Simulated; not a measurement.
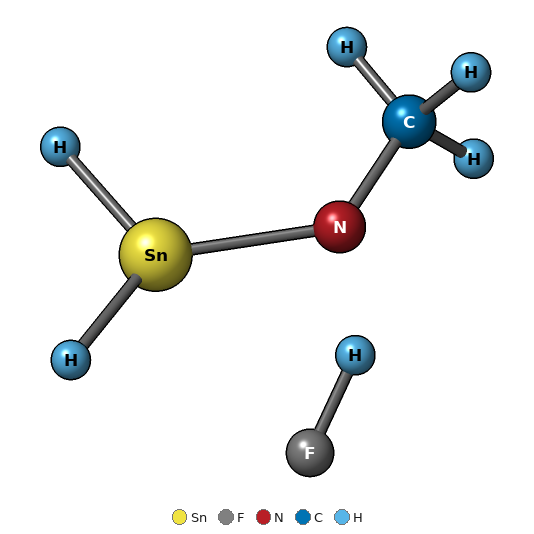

Sticks follow a distance rule. Harmonic vibrations computed with RKS PBE0-D4/def2-TZVP, core potentials on Sn at a stationary point of the same level.

Minimum or transition state?

A first-order saddle point: one imaginary frequency, 521i cm⁻¹.

List the wavenumbers.

24 modes: 521i, 90, 128, 169, 248, 340, 428, 527, 638, 680, 774, 1110, 1121, 1174, 1237, 1443, 1472, 1491, 1707, 1868, 2011, 2993, 3048, 3059 cm⁻¹.

The PBE0-D4/def2-TZVP vibrational analysis behind this (10 atoms in its input) took 1.8 min of wall time on 4 threads of Arm Neoverse V2. The host was shared with other jobs. The program was a development build.
